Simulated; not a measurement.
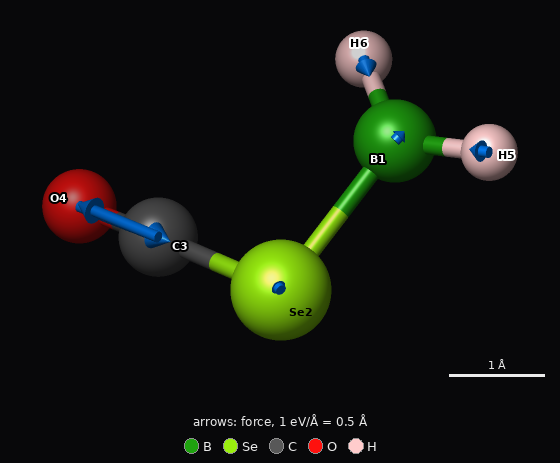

Starting geometry of CH$_{2}$BOSe (charge +1) with the computed forces as blue arrows. The picture is a ball-and-stick view, seen at a tilt.



The calculation used RKS PBE0-D4/def2-TZVP.

Input
```yaml
crystal:
  periodic: [false, false, false]
  atoms:
    - {symbol: B, position_ang: [-0.478398, 1.069870, -0.224089]}
    - {symbol: Se, position_ang: [0.547932, -0.367426, -1.167904]}
    - {symbol: C, position_ang: [0.656881, -1.452909, 0.281135]}
    - {symbol: O, position_ang: [0.741886, -2.157628, 1.175598]}
    - {symbol: H, position_ang: [-0.698638, 1.967042, -0.999556]}
    - {symbol: H, position_ang: [-0.769662, 0.941051, 0.934816]}
basis:
  gaussian: {orbitals: def2-TZVP}
total_charge: 1
hamiltonian: {xc: pbe0, dispersion: d4}
relax: {f_tol: 0.005, max_steps: 200}
```

Run as
```bash
dft run in.yaml --threads 2 --pin off --events-out ev --progress --plain --max-ram 4352MiB
```

Is this structure relaxed? If not, where do the atoms go?

Answer. It isn't relaxed: the largest force vector, on O4, is 2.64 eV/Å. The final displacements have little in common with the starting forces (cosine between the two patterns 0.26). The atom that moves furthest after the best rigid fit is O4 (0.058 Å). Largest moves by element: O 0.058 Å, H 0.049 Å, C 0.025 Å, B 0.020 Å, Se 0.010 Å. Some distances before and after: B1–H5 1.206 → 1.184 Å, C3–O4 1.142 → 1.120 Å, B1–H6 1.202 → 1.181 Å, B1–Se2 2.002 → 1.993 Å. After 6 geometry steps the energy has fallen by 0.044 eV. Largest force component: 2.1 eV/Å at the start, 0.00045 eV/Å at the end. The run took 9.5 s on 2 threads of AMD EPYC 9R45 96-Core (shared host).
